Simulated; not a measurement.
**C2H8OSi: density, localisation and related maps**

```xyz
12

Si    0.0769   -0.3405   -0.3378
H     0.8224   -0.5466   -1.5630
O    -0.6122   -1.8676   -0.3518
H    -0.1870   -2.1675   -1.1696
C     1.1891   -0.0626    1.1399
C    -1.1888    1.0288   -0.4955
H     1.7611    0.8681    1.0339
H     0.6009    0.0149    2.0623
H     1.9006   -0.8859    1.2644
H    -1.9357    0.7895   -1.2615
H    -1.7182    1.1915    0.4527
H    -0.7092    1.9778   -0.7738
```

Not at a stationary point (largest force 1.4 eV/Å).

Level of theory: RKS PBE0/6-31G*.

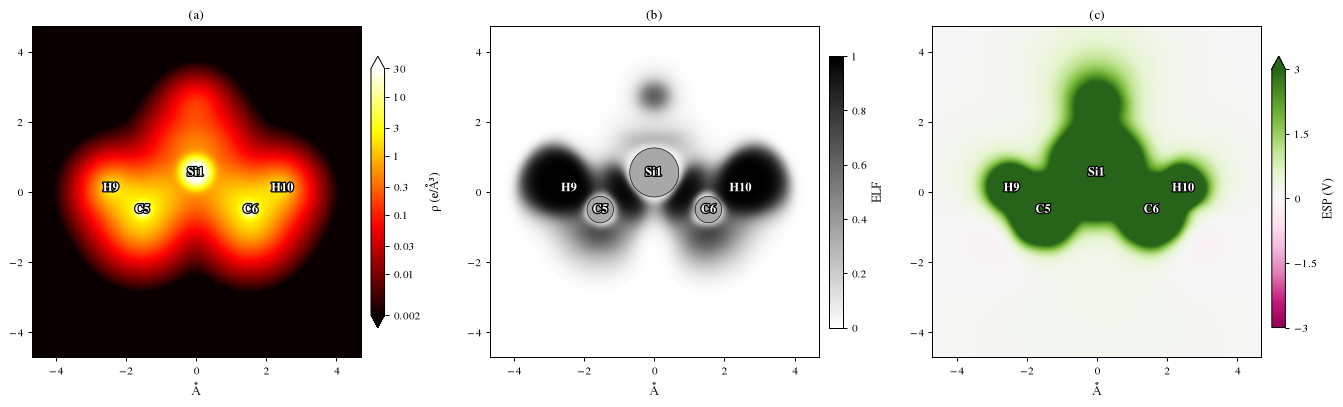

Figure 1. (a) electron density; (b) electron localisation function; (c) electrostatic potential on the plane of atoms C5, Si1 and C6. Grey discs cover the atomic cores in the ELF map.

Q: Read the bonding off the picture.

A:
- The section cuts through Si, C and H sites.
- C–Si (1.87 Å): ρ is about 0.98 e/Å³ halfway; the ELF peaks at about 0.95 between the atoms; a shared electron pair.
- C–H (1.10 Å): the density is about 1.9 e/Å³ at the midpoint; the ELF climbs to about 1 towards the hydrogen, as it does in any bond to H (an ordinary covalent bond to hydrogen).
- The potential has no marked negative region in this plane.

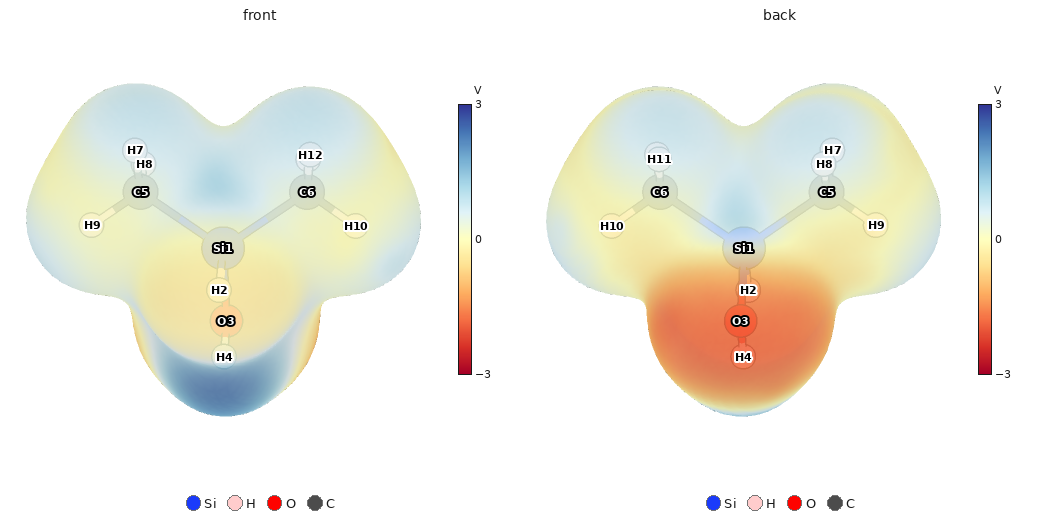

Figure 2. The electrostatic potential painted on the density surface at 0.002 e/bohr³, seen from the front and from behind; red is negative and blue positive.

Q: Where is the surface potential most negative and most positive?

A: The most negative region (about −1.8 V) lies over O3, the most positive (about +2.2 V) over H4. O3 is a likely acceptor of a hydrogen bond.

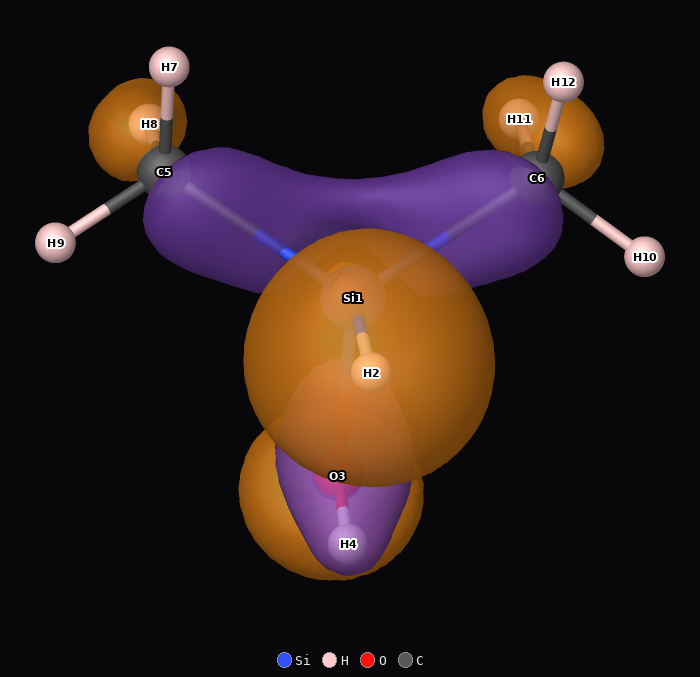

Figure 3. The HOMO−1 at ±0.15 Å⁻³ᐟ² (orange and purple are the two phases), seen across its widest extent.

Q: Where does this orbital lie, and at what energy?

A: Its weight (Hirshfeld) is mainly on H2 (about 30 %), Si1 (about 25 %), O3 (about 25 %), C6 (about 5 %) and C5 (about 5 %). Its energy is −8.61 eV.

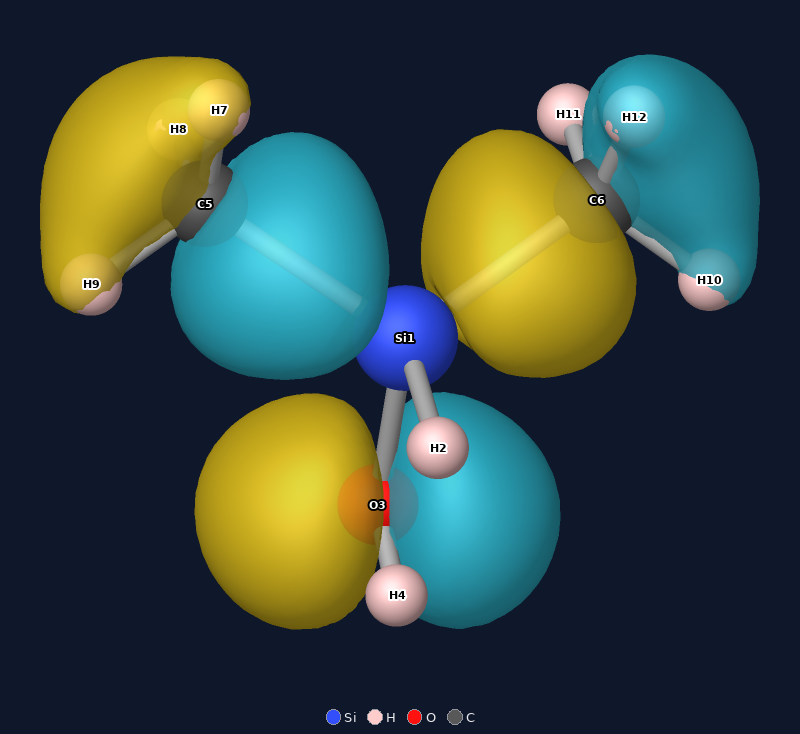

Figure 4. The HOMO at ±0.1 Å⁻³ᐟ² (yellow and cyan are the two phases), seen at a tilt.

Q: What is the character of this orbital?

A: By Hirshfeld shares it lies mainly on O3 (about 40 %), C5 (about 15 %), C6 (about 15 %) and Si1 (about 15 %). Its energy is −7.93 eV.

Cost: the PBE0/6-31G* relaxation behind this (12 atoms in its input) took 13 s (wall time) on 2 threads of Arm Neoverse V2, with a peak memory of 0.16 GiB. Launch command: `dft run input.yaml --threads 2 --pin off --max-ram 3072MiB --backend cpu --events-out ev --progress --plain --runs-dir out`. The host was shared with other jobs. The program was a development build.
